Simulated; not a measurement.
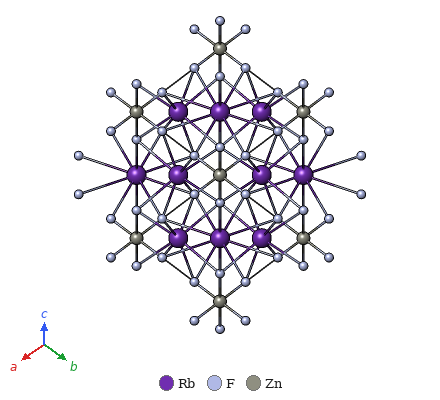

Rb3ZnF6 (I4/mmm, No. 139): the geometry relaxed with DFT, PAW plane waves, r2scan; the starting structure was generated, so it need not be a known form of this composition.

```
CELL_PARAMETERS angstrom
6.06197 0.00000 0.00000
0.00000 6.06197 0.00000
0.00000 0.00000 9.93250
ATOMIC_POSITIONS crystal
Rb 0.50000 0.50000 0.00000
F 0.50000 0.50000 0.71979
F 0.00000 0.00000 0.78021
Rb 0.50000 0.00000 0.75000
Rb 0.00000 0.50000 0.75000
F 0.30650 0.00000 0.00000
F 0.00000 0.30650 0.00000
F 0.69350 0.00000 0.00000
F 0.00000 0.69350 0.00000
Zn 0.00000 0.00000 0.00000
Rb 0.00000 0.00000 0.50000
F 0.00000 0.00000 0.21979
F 0.50000 0.50000 0.28021
Rb 0.00000 0.50000 0.25000
Rb 0.50000 0.00000 0.25000
F 0.80650 0.50000 0.50000
F 0.50000 0.80650 0.50000
F 0.19350 0.50000 0.50000
F 0.50000 0.19350 0.50000
Zn 0.50000 0.50000 0.50000
```

### What will a HAADF-like image along [111] show? Simulation: incoherent imaging, intensity Z^1.8 per atom, probe width 0.68 Å, thin sample. The probe carries 15 % of its weight in a tail 2.5 times as wide. Shot noise was added.

The columns repeat on a centred rectangular net of 6.49 × 8.57 Å (plane group c2mm). The brightest columns hold 1 Rb per repeat; in falling brightness follow 1 Zn (about 70 %). Brightness is counted from the darkest point of the image. The F columns make no clear peak of their own: they are too faint or too near a brighter column. The shortest distance between visible columns is 2.14 Å in projection. Along the beam the structure repeats every 6.56 Å (by the cell; the image doesn't show it).

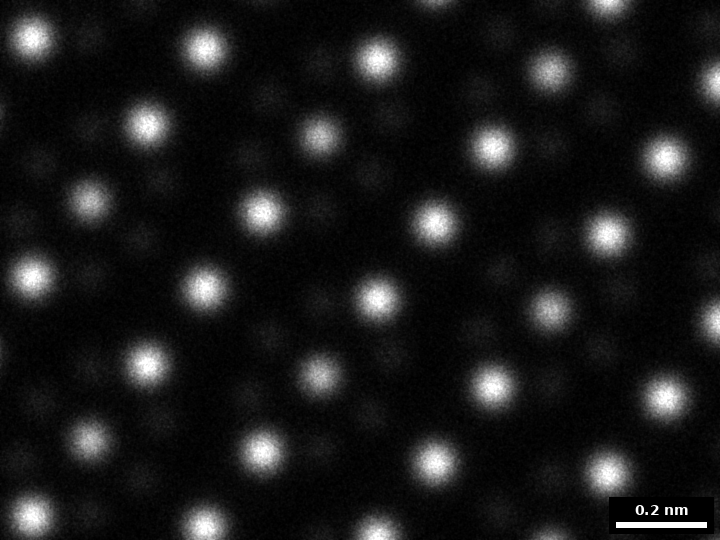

The simulated image.

The run behind this (10 atoms in its input) took 2.8 min of wall time on 2 threads of Arm Neoverse V2. Launch command: `dft run input.yaml --threads 2 --pin off --max-ram 3584MiB --backend cpu --events-out ev --progress --plain --runs-dir out`. The host was shared, so the time is rough. The program was a development build.
